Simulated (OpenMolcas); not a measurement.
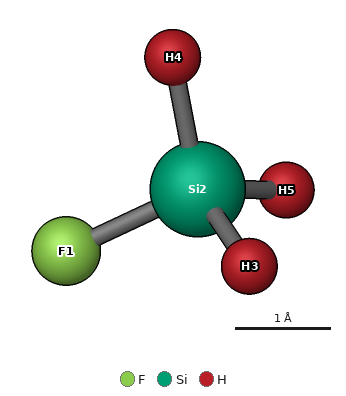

**Figure 1.** The structure as given in the input (ball-and-stick view, seen at a tilt; atoms are numbered from 1 in the order of the input). Bond lengths as drawn: F–Si 1.60 Å and H–Si 1.48 Å.

## Run report: SiH₃F, single-point calculation (part 1 of 2)

The run: single-point calculation of SiH₃F. Method and program: CCSD(T)/6-31G, RHF (OpenMolcas 26.06).

The geometry comes from this level: PBE0-D4/def2-TZVP.

The input:
```
* FH3Si CCSD(T)

&GATEWAY
  BasLib=$CurrDir
  Coord
  5
  angstrom
  F       -1.274600       0.162800       0.858000
  Si       0.043300      -0.019300      -0.030700
  H       -0.367800      -0.192600      -1.443700
  H        0.768600      -1.217900       0.451600
  H        0.880500       1.193400       0.123400
  Basis=6-31G
  Group=NoSym

&SEWARD

&SCF
  PrOrbitals=1 1

&RASSCF
  FileOrb=$Project.ScfOrb
  Spin=1
  Nactel=0 0 0
  Inactive=13
  Ras2=0
  OutOrbitals=Canonical
  OrbListing=Nothing

&MOTRA
  JobIph
  Frozen=6

&CCSDT
  CCT
  Triples=2
  Iterations=50
  Extrapolation=5 4
```

Command:
```bash
export MOLCAS_MEM=1860
pymolcas job.inp > job.log
```

Output:
```
--- Start Module: gateway ---

                                              &GATEWAY

                       available to each process: 1.9 GB of memory, 1 thread

 Basis Set     1 Label: F.6-31G
 Basis set is read from library:.
 basistype.tbl is not found

 Basis Set     2 Label: SI.6-31G
 Basis set is read from library:.
 basistype.tbl is not found

 Basis Set     3 Label: H.6-31G
 Basis set is read from library:.
 basistype.tbl is not found

++    Symmetry information:
      ---------------------

                    Character Table for C1

                             E
                    a        1  x, y, xy, Rz, z, xz, Ry, yz, Rx, I
--

++    Basis set information:
      ----------------------

      Basis set label: F.6-31G.........

      Electronic valence basis set:
      ------------------
      Associated Effective Charge   9.000000 au
      Associated Actual Charge      9.000000 au
      Nuclear Model: Point charge

      Shell  nPrim  nBasis  Cartesian Spherical Contaminant
         s      10       3        X
         p       4       2        X

      Basis set label: SI.6-31G.........

      Electronic valence basis set:
      ------------------
      Associated Effective Charge  14.000000 au
      Associated Actual Charge     14.000000 au
      Nuclear Model: Point charge

      Shell  nPrim  nBasis  Cartesian Spherical Contaminant
         s      16       4        X
         p      10       3        X

      Basis set label: H.6-31G.........

      Electronic valence basis set:
      ------------------
      Associated Effective Charge   1.000000 au
      Associated Actual Charge      1.000000 au
      Nuclear Model: Point charge

      Shell  nPrim  nBasis  Cartesian Spherical Contaminant
         s       4       2        X
--

++    Molecular structure info:
      -------------------------

                    ************************************************
                    **** Cartesian Coordinates / bohr, angstrom ****
                    ************************************************

     Center  Label                x              y              z                     x              y              z
        1      F1              -2.408645       0.307647       1.621385             -1.274600       0.162800       0.858000
        2      SI2              0.081825      -0.036472      -0.058015              0.043300      -0.019300      -0.030700
        3      H3              -0.695041      -0.363961      -2.728198             -0.367800      -0.192600      -1.443700
        4      H4               1.452444      -2.301497       0.853400              0.768600      -1.217900       0.451600
        5      H5               1.663904       2.255199       0.233192              0.880500       1.193400       0.123400

                    ***************************************
                    *    InterNuclear Distances / bohr    *
                    ***************************************

               1 F1            2 SI2           3 H3            4 H4            5 H5
    1 F1       0.000000
    2 SI2      3.023449        0.000000
    3 H3       4.722961        2.800116        0.000000
    4 H4       4.722864        2.799931        4.603649        0.000000
    5 H5       4.722890        2.799916        4.603743        4.603570        0.000000

                    *******************************************
                    *    InterNuclear Distances / angstrom    *
                    *******************************************

               1 F1            2 SI2           3 H3            4 H4            5 H5
    1 F1       0.000000
    2 SI2      1.599940        0.000000
    3 H3       2.499284        1.481757        0.000000
    4 H4       2.499232        1.481660        2.436146        0.000000
    5 H5       2.499246        1.481652        2.436196        2.436104        0.000000

                    **************************************
                    *    Valence Bond Angles / degree    *
                    **************************************
                          Atom centers                 Phi
                      3 H3       2 SI2      4 H4       110.59
                      3 H3       2 SI2      5 H5       110.59
                      4 H4       2 SI2      5 H5       110.59
--

            Nuclear Potential Energy             63.04280721 au

--- Stop Module: gateway /rc=_RC_ALL_IS_WELL_ ---

--- Start Module: seward ---

                                              &SEWARD

                       available to each process: 1.9 GB of memory, 1 thread

               SEWARD will generate:
                  Multipole Moment integrals up to order  2
                  Kinetic Energy integrals
                  Nuclear Attraction integrals (point charge)
                  One-Electron Hamiltonian integrals
                  Velocity integrals
                  Orbital angular momentum around ( -0.8206   0.0882   0.5505 )
                  Velocity quadrupole around ( -0.8206   0.0882   0.5505 )
                  Two-Electron Repulsion integrals

                   Integrals are discarded if absolute value <: 1.00E-14
                   Integral cutoff threshold is set to       <: 1.00E-16

            Nuclear Potential Energy             63.04280721 au

      Basis set specifications :
      Symmetry species         a
      Basis functions           28

--- Stop Module: seward /rc=_RC_ALL_IS_WELL_ ---

--- Start Module: scf ---

                                                &SCF

                       available to each process: 1.9 GB of memory, 1 thread

++    Input section:
      --------------

      Header of the integral files:

      Cartesian coordinates in angstrom:
      -----------------------------------------------------
      No.  Label        X            Y            Z
      -----------------------------------------------------
       1   F1        -1.27460000   0.16280000   0.85800000
       2   SI2        0.04330000  -0.01930000  -0.03070000
       3   H3        -0.36780000  -0.19260000  -1.44370000
       4   H4         0.76860000  -1.21790000   0.45160000
       5   H5         0.88050000   1.19340000   0.12340000
      -----------------------------------------------------
      Nuclear repulsion energy =   63.04280721
--

++    Orbital specifications:
      -----------------------

      Symmetry species               1
                                     a
      Frozen orbitals                0
      Occupied orbitals             13
      Secondary orbitals            15
      Deleted orbitals               0
      Total number of orbitals      28
      Number of basis functions     28
--

      Molecular charge                           0.000

++    Optimization specifications:
      ----------------------------

      SCF Algorithm: Conventional
      Minimized density differences are used
      Number of density matrices in core                 5
      Maximum number of NDDO SCF iterations            400
      Maximum number of HF SCF iterations              400
      Threshold for SCF energy change             1.00E-09
      Threshold for density matrix                1.00E-04
      Threshold for Fock matrix                   1.50E-04
      Threshold for linear dependence             1.00E-09
      Threshold at which DIIS is turned on        1.50E-01
      Maximum depth in the DIIS procedure                5
      Maximum depth in the BFGS Hessian update          30
      Threshold at which QNR/C2DIIS is turned on  7.50E-02
      Threshold for Norm(delta) (QNR/C2DIIS)      1.00E-03
      All orbitals punched on: SCFORB
--

      Input vectors read from INPORB
      Orbital file label: *Guess orbitals

++ Convergence information
                                   SCF        iterations: Energy and convergence statistics

Iter     Tot. SCF        One-elec.       Two-elec.     Energy      Max Dij or  Max Fij      DNorm      TNorm      AccCon     Time
         Energy          Energy          Energy        Change      Delta Norm                                                in Sec.
   1  -389.913837668  -665.443138837   212.486493960   0.00E+00    2.33E-01*   1.03E-01*    6.44E+00   8.21E+01   None         0.
   2  -390.041735792  -666.379683860   213.295140859  -1.28E-01*   5.98E-02*   6.50E-02*    1.44E+00   8.23E+01   EDIIS        0.
   3  -390.051608968  -667.637636239   214.543220062  -9.87E-03*   1.26E-02*   2.62E-02*    3.00E-01   8.25E+01   c2DIIS       0.
   4  -390.056933121  -667.098268963   213.998528632  -5.32E-03*   4.00E-03*   1.62E-03*    6.10E-02   8.24E+01   QNRc2DIIS    0.
   5  -390.056970490  -667.114550257   214.014772557  -3.74E-05*   2.10E-03*   6.26E-04*    7.43E-03   8.24E+01   QNRc2DIIS    0.
   6  -390.056974450  -667.104470131   214.004688472  -3.96E-06*   3.50E-04    3.56E-04*    8.31E-04   8.24E+01   QNRc2DIIS    0.
   7  -390.056974939  -667.108917146   214.009134998  -4.90E-07*   7.92E-05    2.81E-05     1.31E-04   8.24E+01   QNRc2DIIS    0.
   8  -390.056974950  -667.108973581   214.009191422  -1.09E-08*   1.31E-05    3.93E-06     9.65E-05   8.24E+01   QNRc2DIIS    0.
   9  -390.056974950  -667.108944033   214.009161874  -2.83E-10    1.58E-06    7.17E-07     3.69E-05   8.24E+01   QNRc2DIIS    0.

       Convergence after   9 Iterations
--

 *****************************************************************************************************************************
 *                                             SCF/KS-DFT Program, Final results                                             *
 *                                                       Final Results                                                       *
 *****************************************************************************************************************************

::    Total SCF energy                               -390.0569749504
      One-electron energy                            -667.1089440333
      Two-electron energy                             214.0091618737
      Nuclear repulsion energy                         63.0428072092
      Kinetic energy (interpolated)                   390.2868399390
      Virial theorem                                    0.9994110358
      Total spin, S(S+1)                                0.0000000000
      Total spin, S                                     0.0000000000
      Max non-diagonal density matrix element           0.0000011048
      Max non-diagonal Fock matrix element              0.0000002432

      All orbitals with orbital energies smaller than  E(LUMO)+0.5 are printed

++    Molecular orbitals:
      -------------------

      Title: SCF orbitals

      Molecular orbitals for symmetry species 1: a

          Orbital            1         2         3         4         5         6         7         8         9        10
          Energy          -68.8468  -26.2673   -6.2106   -4.3169   -4.3149   -4.3149   -1.5761   -0.7784   -0.6530   -0.6530
          Occ. No.          2.0000    2.0000    2.0000    2.0000    2.0000    2.0000    2.0000    2.0000    2.0000    2.0000

          Orbital           11        12        13        14        15        16        17        18        19        20
          Energy           -0.6264   -0.4934   -0.4934    0.1214    0.1943    0.1944    0.2567    0.2965    0.3573    0.3573
          Occ. No.          2.0000    2.0000    2.0000    0.0000    0.0000    0.0000    0.0000    0.0000    0.0000    0.0000

          Orbital           21
          Energy            0.5151
          Occ. No.          0.0000

--

++    Molecular charges:
      ------------------

      Mulliken charges per centre and basis function type
      ---------------------------------------------------

                F1      SI2     H3      H4      H5
      1s       3.9884  5.0678  1.2094  1.2094  1.2094
      2px      1.7967  2.4249  0.0000  0.0000  0.0000
      2pz      1.8798  2.5743  0.0000  0.0000  0.0000
      2py      1.9462  2.6936  0.0000  0.0000  0.0000
      Total    9.6111 12.7607  1.2094  1.2094  1.2094

      N-E     -0.6111  1.2393 -0.2094 -0.2094 -0.2094

      Total electronic charge=   26.000000

      Total            charge=   -0.000000
--

++    Molecular properties:
      ---------------------

      Charge (e):
                      =   -0.0000
      Dipole Moment (debye):
      Origin of the operator (angstrom)=   -0.4343    0.0467    0.2913
                   X=  1.9794E+00               Y= -2.7332E-01               Z= -1.3344E+00           Total=  2.4028E+00
      Quadrupole Moment (debye*angstrom):
      Origin of the operator (angstrom)=   -0.4343    0.0467    0.2913
                  XX= -2.1398E+01              XY=  1.6941E-01              XZ=  8.2640E-01              YY= -2.0196E+01
                  YZ= -1.1429E-01              ZZ= -2.0731E+01
      In traceless form (debye*angstrom)
                  XX= -9.3492E-01              XY=  2.5411E-01              XZ=  1.2396E+00              YY=  8.6816E-01
                  YZ= -1.7143E-01              ZZ=  6.6765E-02
--

--- Stop Module: scf /rc=_RC_ALL_IS_WELL_ ---

--- Start Module: rasscf ---

                                              &RASSCF

                       available to each process: 1.9 GB of memory, 1 thread

      Header of the ONEINT file:
      --------------------------

      OrdInt status: non-squared

      Cartesian coordinates in angstrom:
      -----------------------------------------------------
      No.  Label        X            Y            Z
      -----------------------------------------------------
       1   F1        -1.27460000   0.16280000   0.85800000
       2   SI2        0.04330000  -0.01930000  -0.03070000
       3   H3        -0.36780000  -0.19260000  -1.44370000
       4   H4         0.76860000  -1.21790000   0.45160000
       5   H5         0.88050000   1.19340000   0.12340000
      -----------------------------------------------------
      Nuclear repulsion energy =   63.04280721

++    Wave function specifications:
      -----------------------------

      Number of closed shell electrons          26
      Number of electrons in active shells       0
      Max number of holes in RAS1 space          0
      Max nr of electrons in RAS3 space          0
      Number of inactive orbitals               13
      Number of active orbitals                  0
      Number of secondary orbitals              15
      Spin quantum number                      0.0
      State symmetry                             1
--

++    Orbital specifications:
      -----------------------
```

The OpenMolcas run behind this (5 atoms in its input) took 2.8 s (wall time) on one thread of Intel Xeon Platinum 8488C (Sapphire Rapids). The host was shared with other jobs.
